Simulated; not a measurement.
# BN (boron nitride) at 6 levels

We compute a comparison of 6 runs (U-r2SCAN0/6-31G, U-wB97M-V/6-31G, UCAM-B3LYP/3-21G, UCAM-B3LYP/6-31G, UBCCD(T)/6-31G, UCCSDT/6-31G) of BN (boron nitride). 

The results are computed with an electronic-structure code.

66 further runs of the same task are left out: 66 set aside as unsound or not needed.

## Step 1: The structure to begin with

BN: 2 atoms, total charge 0, spin state triplet. As SMILES, `B#N`. The N2–B1 distance was set to 3.171 Å, away from the relaxed value.

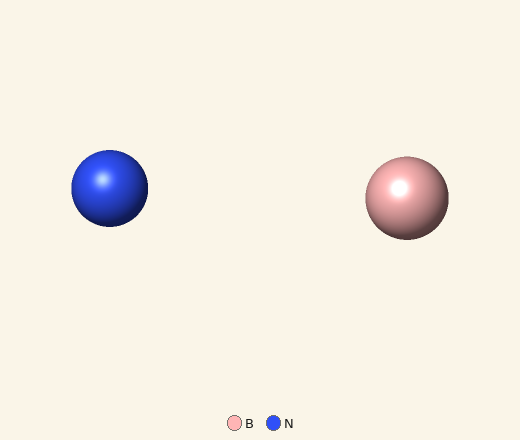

Viewed from a chosen angle; boron pink, nitrogen blue.

## Step 2: A single-point energy at U-r2SCAN0/6-31G (run 1)

File input.yaml:

```yaml
basis:
  gaussian:
    orbitals: 6-31G
crystal:
  periodic: [false, false, false]
  atoms:
    - {symbol: B, position_ang: [0.000000, 0.000000, -1.902670]}
    - {symbol: N, position_ang: [0.000000, 0.000000, 1.268430]}
magnetization:
  spin_polarized: true
  initial_magnetization: 2
hamiltonian:
  xc: {name: r2SCAN0}
accuracy: high
```

Run with:

```bash
$ dft run input.yaml --threads 1 --pin off --max-ram 2610MiB --events-out events.jsonl --progress --plain --runs-dir runs
```

Log:

```text
Warning: RAYON_NUM_THREADS=1 ignored (pool sized by the plan → 1); use --threads N
Functional definition: r2SCAN0
  name "r2SCAN0"
  parameter a = 0.25
  parameter k0 = 0.174
  parameter k1 = 0.065
  parameter a1 = 4.9479
  exchange = (1 - a)*r2scan_x(k0 = k0, k1 = k1, a1 = a1) + a*exact_x
  correlation = r2scan_c
404 factors; integrals over basis functions are off by at most 4.2e-9 eV
mean field evaluation 1: about -2147.5733 eV, gradient 2.2e1 eV
mean field evaluation 2: about -1983.5330 eV, gradient 1.1e2 eV
mean field evaluation 4: about -2152.7264 eV, gradient 6.0e0 eV
mean field evaluation 8: about -2152.3218 eV, gradient 1.3e1 eV
mean field evaluation 16: about -2155.0025 eV, gradient 4.0e-4 eV
mean field evaluation 32: about -2155.0025 eV, gradient 6.3e-4 eV
mean field -2155.00254311 eV, -79.1948827460 hartree, gradient 1.8e-8 eV, S^2 2.901806; 3 other end points of the search recorded, 0 dependent functions left out
reference -2155.00254382 eV, -79.1948827721 hartree; 7, 5 occupied and 11, 13 virtual orbitals, 404 factors
Total energy: -2155.00254382 eV, -79.1948827721 hartree
```

Run time: 1.4 s. Hardware: 1 thread of AMD EPYC 9R45 (Zen 5), shared host; peak memory 0.16 GiB.

## Step 3: A single-point energy at U-wB97M-V/6-31G (run 2)

File molecule.yaml:

```yaml
crystal:
  periodic: [false, false, false]
  atoms:
    - {symbol: B, position_ang: [0.000000, 0.000000, -1.902670]}
    - {symbol: "N", position_ang: [0.000000, 0.000000, 1.268430]}
basis:
  gaussian: {orbitals: 6-31G}
accuracy: high
magnetization: {spin_polarized: true, initial_magnetization: 2}
hamiltonian: {xc: {name: wB97M-V}}
```

Run with:

```bash
$ dft run molecule.yaml --threads 1 --pin off --max-ram 2610MiB --events-out events.jsonl --progress --plain --runs-dir runs
```

Log:

```text
Warning: RAYON_NUM_THREADS=1 ignored (pool sized by the plan → 1); use --threads N
Functional definition: wB97M-V
  name "wB97M-V"
  parameter omega = 0.3/bohr
  parameter cx = 0.15
  parameter cx01 = 1.007
  parameter cx10 = 0.259
  parameter css00 = 0.443
  parameter css04 = -1.437
  parameter css10 = -4.535
  parameter css20 = -3.390
  parameter css43 = 4.278
  parameter cos00 = 1.000
  parameter cos10 = 1.358
  parameter cos20 = 2.924
  parameter cos21 = -8.812
  parameter cos60 = -1.390
  parameter cos61 = 9.142
  parameter b = 6.0
  parameter c = 0.01
  gx(w, u) = 1 - cx + cx01*u + cx10*w
  gss(w, u) = css00 + css04*u^4 + css10*w + css20*w^2 + css43*w^4*u^3
  gos(w, u) = cos00 + cos10*w + (cos20 + cos21*u)*w^2 + (cos60 + cos61*u)*w^6
  exchange = spin_sum(e_x_unif_sr(omega)*gx(b97_w, b97_u_x)) + cx*exact_x_sr(omega) + exact_x_lr(omega)
  correlation = spin_sum(e_c_pw_mod_same_spin*gss(b97_w, b97_u_same))
      + integral(e_c_pw_mod_opposite_spin*gos(b97_w_opposite, b97_u_opposite)) + vv10(b, c)
404 factors; integrals over basis functions are off by at most 4.2e-9 eV
158 factors; integrals over basis functions are off by at most 1.4e-9 eV
mean field evaluation 1: about -2148.8198 eV, gradient 2.2e1 eV
mean field evaluation 2: about -2044.9004 eV, gradient 7.4e1 eV
mean field evaluation 4: about -2153.9832 eV, gradient 4.5e0 eV
mean field evaluation 8: about -2153.9722 eV, gradient 1.9e0 eV
mean field evaluation 16: about -2155.5692 eV, gradient 5.0e-6 eV
mean field evaluation 32: about -2155.5692 eV, gradient 2.3e-4 eV
mean field -2155.56919756 eV, -79.2157069129 hartree, gradient 1.8e-8 eV, S^2 2.888992; 2 other end points of the search recorded, 0 dependent functions left out
reference -2155.56919993 eV, -79.2157070000 hartree; 7, 5 occupied and 11, 13 virtual orbitals, 404 factors
Total energy: -2155.56919993 eV, -79.2157070000 hartree
```

It took 3.9 s on 1 thread of AMD EPYC 9R45 (Zen 5), shared host; peak memory 0.27 GiB.

Run 3 isn't shown in full; the table further down has it.

## Step 4: The energy at UCAM-B3LYP/6-31G (run 4)

File input.yaml:

```yaml
crystal:
  periodic: [false, false, false]
  atoms:
    - {symbol: B, position_ang: [0.000000, 0.000000, -1.902670]}
    - {symbol: "N", position_ang: [0.000000, 0.000000, 1.268430]}
basis:
  gaussian:
    orbitals: 6-31G
accuracy: high
total_charge: 0
magnetization:
  spin_polarized: true
  initial_magnetization: 2
hamiltonian:
  xc: {name: CAM-B3LYP}
```

Run with:

```bash
$ dft run input.yaml --threads 1 --pin off --max-ram 2610MiB --events-out events.jsonl --progress --plain --runs-dir runs
```

Log:

```text
Warning: RAYON_NUM_THREADS=1 ignored (pool sized by the plan → 1); use --threads N
Functional definition: CAM-B3LYP
  name "CAM-B3LYP"
  parameter alpha = 0.19
  parameter beta = 0.46
  parameter omega = 0.33/bohr
  parameter ac = 0.81
  exchange = (1 - alpha - beta)*b88_x + beta*b88_x_sr(omega) + alpha*exact_x + beta*exact_x_lr(omega)
  correlation = (1 - ac)*vwn5_c + ac*lyp_c
404 factors; integrals over basis functions are off by at most 4.2e-9 eV
167 factors; integrals over basis functions are off by at most 1.7e-9 eV
mean field evaluation 1: about -2147.7165 eV, gradient 2.3e1 eV
mean field evaluation 2: about -2033.7194 eV, gradient 8.5e1 eV
mean field evaluation 4: about -2152.8386 eV, gradient 1.1e1 eV
mean field evaluation 8: about -2153.5936 eV, gradient 4.4e0 eV
mean field evaluation 16: about -2155.0605 eV, gradient 2.4e-8 eV
mean field evaluation 32: about -2155.0605 eV, gradient 1.8e-4 eV
mean field -2155.06051804 eV, -79.1970132856 hartree, gradient 1.9e-8 eV, S^2 2.891003; 2 other end points of the search recorded, 0 dependent functions left out
reference -2155.06053093 eV, -79.1970137591 hartree; 7, 5 occupied and 11, 13 virtual orbitals, 404 factors
Total energy: -2155.06053093 eV, -79.1970137591 hartree
```

Wall time 0.6 s (1 thread of AMD EPYC 9R45 (Zen 5), shared host).

Run 5 isn't shown in full; the table further down has it.

## Step 5: The energy at UCCSDT/6-31G (run 6)

File in.yaml:

```yaml
crystal:
  periodic: [false, false, false]
  atoms:
    - symbol: B
      position_ang: [0.000000, 0.000000, -1.902670]
    - symbol: N
      position_ang: [0.000000, 0.000000, 1.268430]
basis:
  gaussian: {orbitals: 6-31G}
scf: {omitted_lower_state_checks: [cluster_reference, increment]}
accuracy: high
correlation: {method: ccsdt, frozen_orbitals: {B: 1, "N": 1}}
magnetization: {spin_polarized: true, initial_magnetization: 2}
```

Run with:

```bash
$ dft run in.yaml --threads 1 --pin off --max-ram 2610MiB --events-out events.jsonl --progress --plain --runs-dir runs
```

Log:

```text
Warning: RAYON_NUM_THREADS=1 ignored (pool sized by the plan → 1); use --threads N
[... 16 lines left out ...]
2 core orbitals not correlated: weight in the atoms' cores, before any rotation towards them, 1.000 or more for the frozen orbitals, at most 0.000 for the correlated occupied ones
[... 85 lines left out ...]
Total energy: -2149.28378686 eV, -78.9847223304 hartree
Checks for a lower state left out: cluster_reference, increment
```

Run time: 0.94 s. Hardware: 1 thread of AMD EPYC 9R45 (Zen 5), shared host.

## Step 6: The series

| run | level | frozen core orbitals | energy (Eh) | ⟨S²⟩ | wall time |
| --- | --- | --- | --- | --- | --- |
| 1 | U-r2SCAN0/6-31G | – | -79.194883 | 2.902 | 1.4 s |
| 2 | U-wB97M-V/6-31G | – | -79.215707 | 2.889 | 3.9 s |
| 3 | UCAM-B3LYP/3-21G | – | -78.775011 | 2.907 | 0.76 s |
| 4 | UCAM-B3LYP/6-31G | – | -79.197014 | 2.891 | 0.6 s |
| 5 | UBCCD(T)/6-31G | 2 | -78.983354 | 2.975 | 0.34 s |
| 6 | UCCSDT/6-31G | 2 | -78.984722 | 2.975 | 0.94 s |

## Step 7: Results

| quantity | value |
| --- | --- |
| run 6: total energy | -78.98472 Eh |
| run 6: correlation energy (2 core orbitals frozen) | -80.5 mEh |
| run 6: ⟨S²⟩ of the reference determinant | 2.975 |
| run 6: T1 diagnostic | 0.034 |

What this shows: Totals of different functionals can't be ranked against each other. Spin contamination of the reference: run 5 ⟨S²⟩ = 2.97, run 6 ⟨S²⟩ = 2.97, run 3 ⟨S²⟩ = 2.91, run 1 ⟨S²⟩ = 2.90, run 4 ⟨S²⟩ = 2.89, run 2 ⟨S²⟩ = 2.89. Where it is this large, the reference is a mixture of spin states, and values that rest on it are in doubt. All runs together took 7.9 s, the longest 3.9 s.
